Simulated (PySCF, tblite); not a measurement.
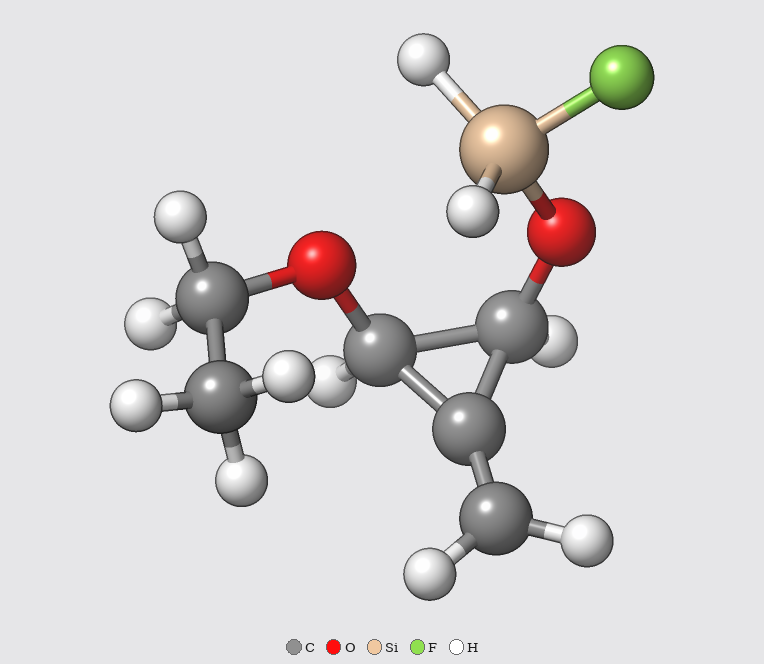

The picture shows a molecular structure as a ball-and-stick model.

The geometry was computed by an optimisation with GFN2-xTB. A GFN2-xTB frequency run at this geometry shows a minimum.

What does the picture show?

The molecule is C₆H₁₁FO₂Si. Its SMILES string is `C=C1[C@@H](OCC)[C@H]1O[SiH2]F`. Independent rings (smallest set): 1 of 3 members. Among its groups: ether, alkene, Si–H bond, Si–O bond. The point group is C1. Coordination, clear cases only: 1 C trigonal planar; 2 O bent; 2 C tetrahedral; 1 Si tetrahedral.

More results for the same structure follow; atom numbers are the same in all pictures, views and colours differ.

Geometry

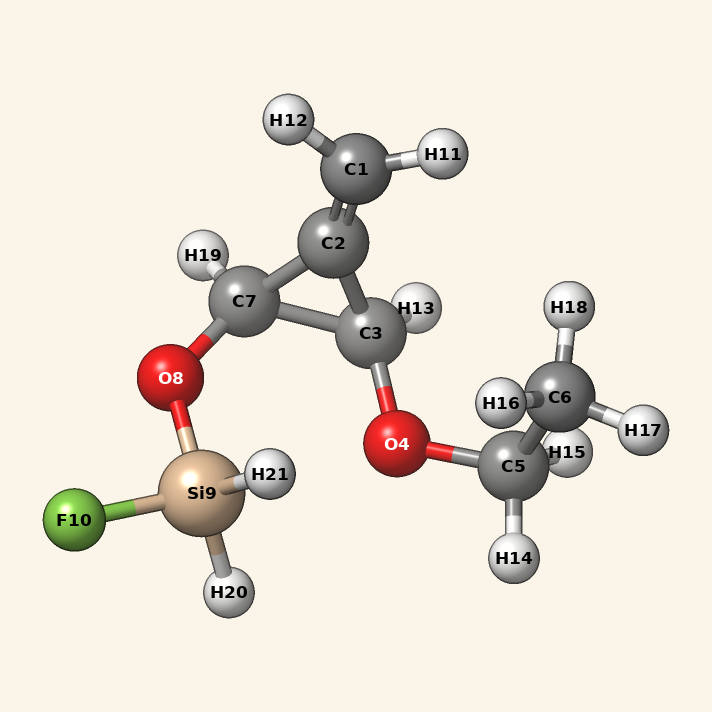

A GFN2-xTB frequency run at this geometry shows a minimum.

Give these bond angles: C2–C3–O4, C2–C3–C7, C2–C7–H19, O4–C3–H13, C5–C6–H16, C5–C6–H18, C6–C5–H15, C7–O8–Si9, O8–Si9–H20, O8–Si9–H21, F10–Si9–H20, F10–Si9–H21.

| angle | degrees |
| --- | --- |
| C2–C3–O4 | 120.7 |
| C2–C3–C7 | 58.8 |
| C2–C7–H19 | 119.4 |
| O4–C3–H13 | 114.3 |
| C5–C6–H16 | 110.0 |
| C5–C6–H18 | 110.7 |
| C6–C5–H15 | 109.9 |
| C7–O8–Si9 | 128.3 |
| O8–Si9–H20 | 114.5 |
| O8–Si9–H21 | 114.5 |
| F10–Si9–H20 | 104.5 |
| F10–Si9–H21 | 103.9 |

NMR shielding

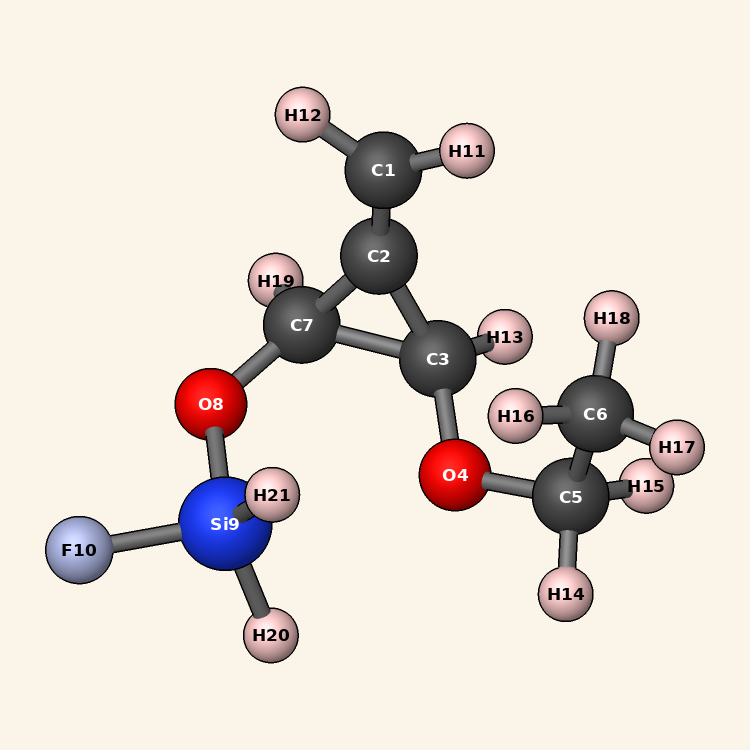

A GFN2-xTB frequency run at this geometry shows a minimum. Level of theory: GIAO PBE0/pcSseg-1 NMR shielding, non-relativistic, gas phase (PySCF 2.14.0). Principal shieldings σ11 ≤ σ22 ≤ σ33, span Ω = σ33 − σ11, skew κ = 3(σiso − σ22)/Ω.

Give the shielding tensors of the F atoms.

```csv
atom,σ11,σ22,σ33,σiso,Ω,κ
F10,258.7,355.0,382.7,332.1,123.9,−0.55
```

Shieldings and span in ppm.

Quadrupole coupling

A GFN2-xTB frequency run at this geometry shows a minimum. Electric field gradients from the ground-state density, PBE0/pcSseg-1 (PySCF 2.14.0), non-relativistic apart from any core potentials.

Give the largest field-gradient component, the quadrupole coupling constant and the asymmetry for 17O at O4 (Q = −25.6 mb), 17O at O8 (Q = −25.6 mb).

```tsv
atom	V_zz (a.u.)	e²qQ/h (MHz)	η
O4	−1.972	11.86	0.98
O8	1.708	−10.28	0.45
```

Dipole moment

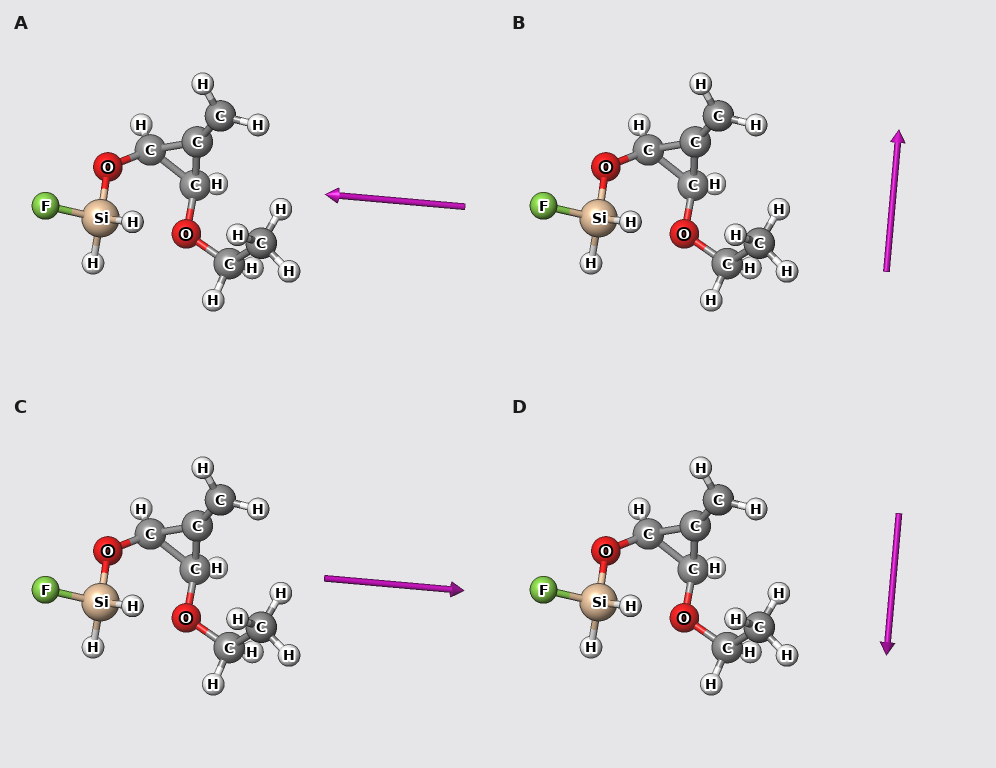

The same molecule four times, each with an arrow. A GFN2-xTB frequency run at this geometry shows a minimum. Level of theory: PBE0/pcSseg-1, gas phase (PySCF 2.14.0).

**Which arrow points along the dipole moment, from the negative to the positive end?**

C. The dipole moment is 5.14 D.

The geometry is semi-empirical. Around Si such bond lengths and angles can be off by a tenth of an ångström or more and by several degrees, and values that hang on the shape move with them.

Wall-clock with 21 atoms in the input: PBE0/pcSseg-1 NMR shielding in PySCF, 87 s, on one thread of Arm Neoverse N1. Time covers all that its run computed. The hosts were shared with other jobs.
